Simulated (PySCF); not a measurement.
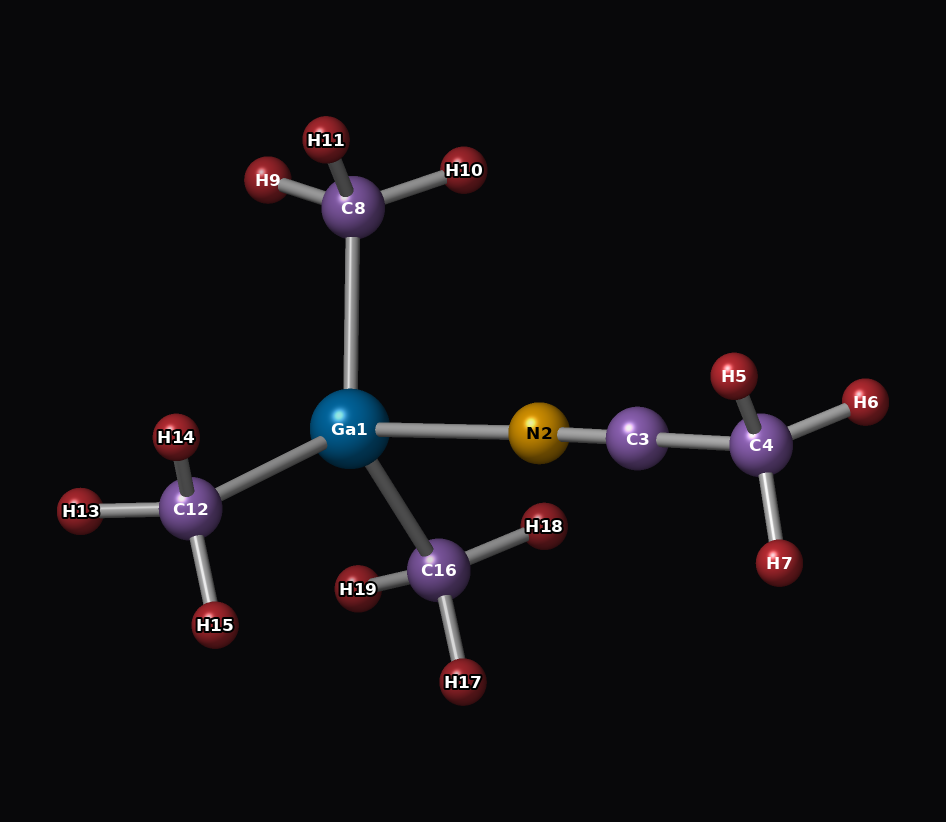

Computed geometry: PBE0-D3(BJ)/def2-SVP optimisation. No frequency run is at hand to confirm it as a minimum. Level of theory: PBE/pcJ-1 (pcSseg-1 on Ga) indirect spin-spin coupling, non-relativistic, gas phase (PySCF 2.14.0). Isotopes: 13C, 1H, 15N.

Give the spin–spin coupling constants of these pairs, with the number of bonds between them: N2/C3, N2/C8, N2/C16, N2/C12, N2/C4, N2/H5, N2/H7, N2/H19, N2/H13, N2/H9, N2/H6.

| pair | bonds apart | J (Hz) |
| --- | --- | --- |
| N2, C3 | 1 | −23.5 |
| N2, C8 | 2 | −2.3 |
| N2, C16 | 2 | −2.2 |
| N2, C12 | 2 | −2.2 |
| N2, C4 | 2 | 2.6 |
| N2, H5 | 3 | −1.5 |
| N2, H7 | 3 | −1.5 |
| N2, H19 | 3 | −4.0 |
| N2, H13 | 3 | −3.9 |
| N2, H9 | 3 | −4.0 |
| N2, H6 | 3 | −1.5 |

The PBE/pcJ-1 Ga:pcSseg-1 indirect spin-spin coupling run behind this (19 atoms in its input) took 74 s of wall time on one thread of Arm Neoverse V2, with a peak memory of 1.3 GiB. The host was shared with other jobs, which can slow a run.
